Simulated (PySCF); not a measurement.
**Stability calculation of C₃H₂Cl₂**

The run: stability calculation of C₃H₂Cl₂, SMILES C#CC(Cl)Cl. Method and program: HF/pcseg-2, RHF (PySCF 2.14.0).

The geometry comes from this level: embedded from SMILES, force field.

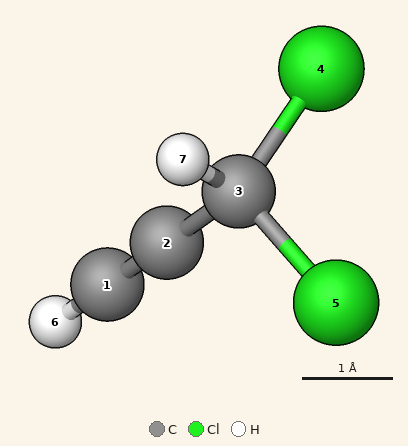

*The structure as given in the input (ball-and-stick view, seen at a tilt; atoms are numbered from 1 in the order of the input).*

### Input (job.py)
```python
from pyscf import gto
from rdkit import Chem
from rdkit.Chem import AllChem

rd = Chem.AddHs(Chem.MolFromSmiles('C#CC(Cl)Cl'))
AllChem.EmbedMolecule(rd, randomSeed=964)
if AllChem.MMFFOptimizeMolecule(rd) < 0:
    AllChem.UFFOptimizeMolecule(rd)
xyz = rd.GetConformer().GetPositions()
geom = [(a.GetSymbol(), tuple(x)) for a, x in zip(rd.GetAtoms(), xyz)]
for s, x in geom:
    print('%-2s %12.6f %12.6f %12.6f' % (s, *x))

mol = gto.M(
    atom=geom,
    max_memory=1860,
    basis='pcseg-2',
    verbose=4,
    charge=0,
)

calc0 = mol.RHF()
calc0 = calc0.density_fit()
calc0.kernel()

etot = calc0.e_tot
print('E = %.10f Eh' % etot)
mo_i, mo_e, stable_i, stable_e = calc0.stability(internal=True, external=True, return_status=True)
print('stable: internal', stable_i, 'external', stable_e)
```

Hardware: 1 thread of Intel Xeon @ 2.50GHz (Skylake/Cascade Lake), 189 GiB of memory available, shared host.

Command:
```bash
OMP_NUM_THREADS=1 python job.py
```

### What the program printed
```
C      1.763190    -0.088084     0.113917
C      0.570463    -0.028669    -0.023283
C     -0.882099     0.043679    -0.195947
Cl    -1.482286     1.534523     0.553321
Cl    -1.628189    -1.375471     0.561420
H      2.820045    -0.140705     0.243506
H     -1.161125     0.054727    -1.252934

PySCF version 2.14.0

[INPUT] num. atoms = 7
[INPUT] num. electrons = 54
[INPUT] charge = 0
[INPUT] spin (= nelec alpha-beta = 2S) = 0
[INPUT] symmetry False subgroup None
[INPUT] Mole.unit = angstrom
[INPUT] Symbol           X                Y                Z      unit          X                Y                Z       unit  Magmom
[INPUT]  1 C      1.763190230240  -0.088083996395   0.113916964142 AA    3.331946640662  -0.166454629144   0.215271863169 Bohr   0.0
[INPUT]  2 C      0.570463066970  -0.028669067646  -0.023283012449 AA    1.078018960753  -0.054176686098  -0.043998516883 Bohr   0.0
[INPUT]  3 C     -0.882099013195   0.043678976743  -0.195946823064 AA   -1.666925549687   0.082541303446  -0.370285830569 Bohr   0.0
[INPUT]  4 Cl    -1.482286025323   1.534523134108   0.553320711066 AA   -2.801114626131   2.899828455273   1.045624602964 Bohr   0.0
[INPUT]  5 Cl    -1.628188736536  -1.375470952294   0.561420410944 AA   -3.076830791154  -2.599263392131   1.060930817425 Bohr   0.0
[INPUT]  6 H      2.820045422178  -0.140705092589   0.243506012484 AA    5.329113506749  -0.265894089326   0.460159673280 Bohr   0.0
[INPUT]  7 H     -1.161124944334   0.054726998074  -1.252934263124 AA   -2.194208141192   0.103419037979  -2.367702609387 Bohr   0.0

nuclear repulsion = 241.989906115781
number of shells = 26
number of NR pGTOs = 302
number of NR cGTOs = 186
basis = pcseg-2
ecp = {}

******** <class 'pyscf.df.df_jk.DFRHF'> ********
method = DFRHF
initial guess = minao
damping factor = 0
level_shift factor = 0
DIIS = <class 'pyscf.scf.diis.CDIIS'>
diis_start_cycle = 1
diis_space = 8
diis_damp = 0
SCF conv_tol = 1e-09
SCF conv_tol_grad = None
SCF max_cycles = 50
direct_scf = False
Set gradient conv threshold to 3.16228e-05
Initial guess from minao.
******** <class 'pyscf.df.df.DF'> ********
auxbasis = None
ETB for H: l = 0, exps = 0.148335 * 2^n , n = 0..9
ETB for H: l = 1, exps = 0.3653785708002044 * 2^n , n = 0..5
ETB for H: l = 2, exps = 0.9 * 2^n , n = 0..2
ETB for Cl: l = 0, exps = 0.363266 * 2^n , n = 0..16
ETB for Cl: l = 1, exps = 0.2960223034097262 * 2^n , n = 0..14
ETB for Cl: l = 2, exps = 0.241226 * 2^n , n = 0..11
ETB for Cl: l = 3, exps = 0.5008742756421016 * 2^n , n = 0..6
ETB for Cl: l = 4, exps = 1.04 * 2^n , n = 0..2
ETB for C: l = 0, exps = 0.1872676 * 2^n , n = 0..13
ETB for C: l = 1, exps = 0.17829315853077482 * 2^n , n = 0..11
ETB for C: l = 2, exps = 0.1697488 * 2^n , n = 0..8
ETB for C: l = 3, exps = 0.39086304506821823 * 2^n , n = 0..5
ETB for C: l = 4, exps = 0.9 * 2^n , n = 0..2

WARN: Even tempered Gaussians are generated as DF auxbasis for  H Cl C

init E= -1034.59128441713
  HOMO = -0.294273513266048  LUMO = 0.0327219814676826  gap/eV = 8.89800
cycle= 1 E= -1033.61038770815  delta_E= 0.981  |g|= 0.656  |ddm|= 2.67
  HOMO = -0.439317909433543  LUMO = 0.0459244172818878  gap/eV = 13.20412
cycle= 2 E= -1033.68461241138  delta_E= -0.0742  |g|= 0.507  |ddm|= 1.38
  HOMO = -0.417035959249908  LUMO = 0.0915519966337357  gap/eV = 13.83938
cycle= 3 E= -1033.74096224807  delta_E= -0.0563  |g|= 0.0777  |ddm|= 0.526
  HOMO = -0.413351751781623  LUMO = 0.0953183863143558  gap/eV = 13.84162
cycle= 4 E= -1033.74299777948  delta_E= -0.00204  |g|= 0.0416  |ddm|= 0.256
  HOMO = -0.413586700857046  LUMO = 0.0957866946901171  gap/eV = 13.86076
cycle= 5 E= -1033.74353255217  delta_E= -0.000535  |g|= 0.00736  |ddm|= 0.0899
  HOMO = -0.414399301294595  LUMO = 0.0957125552635072  gap/eV = 13.88085
cycle= 6 E= -1033.74357142701  delta_E= -3.89e-05  |g|= 0.00243  |ddm|= 0.0369
  HOMO = -0.413942925706802  LUMO = 0.0958446910988066  gap/eV = 13.87203
cycle= 7 E= -1033.7435758536  delta_E= -4.43e-06  |g|= 0.000773  |ddm|= 0.0128
  HOMO = -0.414017945185371  LUMO = 0.0958789955820405  gap/eV = 13.87500
cycle= 8 E= -1033.74357620445  delta_E= -3.51e-07  |g|= 0.000161  |ddm|= 0.00306
  HOMO = -0.413989507866631  LUMO = 0.0958894374308569  gap/eV = 13.87451
cycle= 9 E= -1033.74357622263  delta_E= -1.82e-08  |g|= 3.73e-05  |ddm|= 0.000847
  HOMO = -0.413987639000394  LUMO = 0.0958905423833054  gap/eV = 13.87449
cycle= 10 E= -1033.74357622372  delta_E= -1.09e-09  |g|= 9.99e-06  |ddm|= 0.000196
  HOMO = -0.413986950306095  LUMO = 0.0958904128930169  gap/eV = 13.87447
cycle= 11 E= -1033.7435762238  delta_E= -8.19e-11  |g|= 3.05e-06  |ddm|= 6.06e-05
  HOMO = -0.413987408680838  LUMO = 0.0958903747530047  gap/eV = 13.87448
```

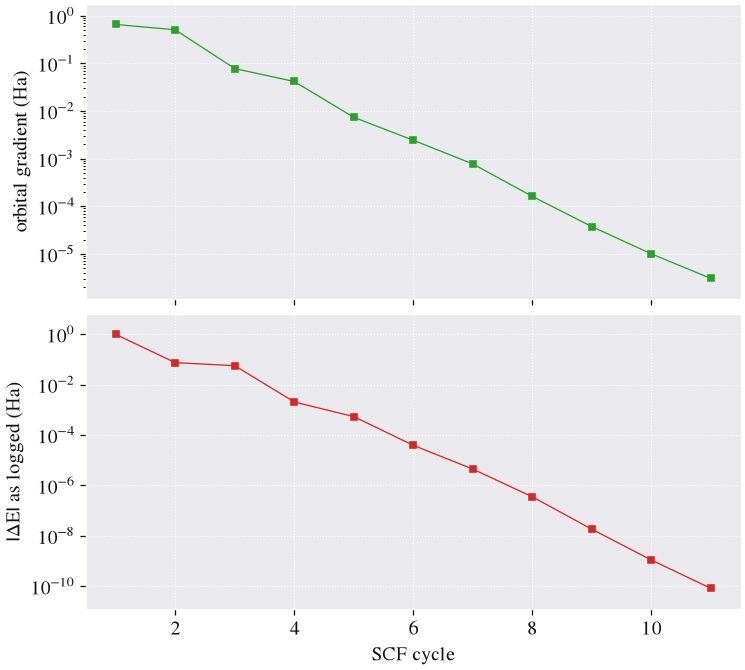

*Convergence of the self-consistent field: orbital gradient and size of the energy change against the SCF cycle.*

The residual falls at every step.

```
Extra cycle  E= -1033.74357622381  delta_E= -9.09e-12  |g|= 1.58e-06  |ddm|= 1.21e-05
converged SCF energy = -1033.74357622381
E = -1033.7435762238 Eh
rhf_internal: lowest eigs of H = [0.75651333 0.75722556 1.14961854]
<class 'pyscf.df.df_jk.DFRHF'> wavefunction is stable in the internal stability analysis
rhf_real2complex: lowest eigs of H = [0.15611596 0.27221135 0.27391664]
<class 'pyscf.df.df_jk.DFRHF'> wavefunction is stable in the real -> complex stability analysis
rhf_external: lowest eigs of H = [0.02308211 0.09090601 0.09194883]
<class 'pyscf.df.df_jk.DFRHF'> wavefunction is stable in the RHF/RKS -> UHF/UKS stability analysis
stable: internal True external True
```

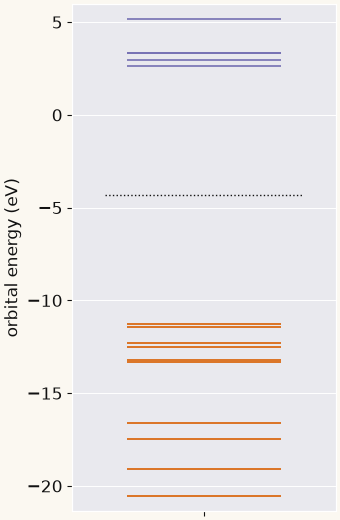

*Orbital energies near the frontier; the dotted line parts filled from empty levels, and levels within 0.02 eV of each other stand side by side.*

Highest filled −11.27 eV, lowest empty 2.61 eV, 13.88 eV apart.

### Key numbers

```tsv
quantity	value
outcome	converged
total energy	−1033.743576 hartree
basis functions	186
SCF solution under orbital rotations	stable
HOMO	−11.27 eV
LUMO	2.61 eV
dipole moment	1.84 D
wall time	4.9 min
peak memory	0.44 GiB
```
